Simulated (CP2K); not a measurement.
# Acrylonitrile: bond lengths and angles

Acrylonitrile (C₃H₃N), its geometry optimised with PBE in CP2K. Hydrogen atoms carry no label.

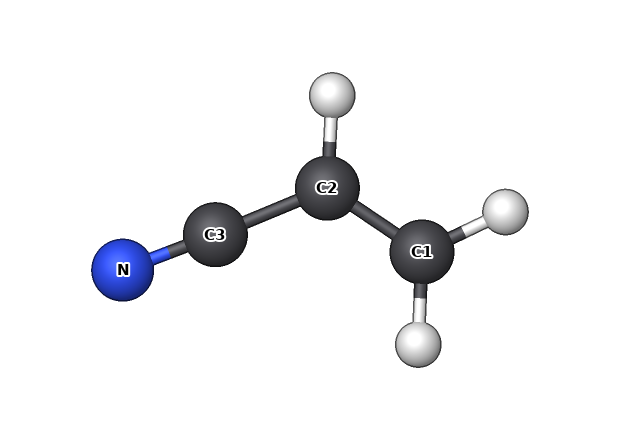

All atoms other than hydrogen lie in one plane, to within 0.01 Å. Among the bonds without hydrogen the shortest is a C–N bond with 1.168 Å, the longest a C–C bond with 1.427 Å.

| bond | length (Å) |
| --- | --- |
| C1–C2 | 1.343 |
| C2–C3 | 1.427 |
| C3–N | 1.168 |

```
   angle  degrees
C1–C2–C3    123.4
 C2–C3–N    178.3
```

Measured cost: 2.5 min on 2 threads of Arm Neoverse V1, shared host (CP2K, relaxation, PBE, C3H3N, 7 atoms, basis TZV2P-MOLOPT).
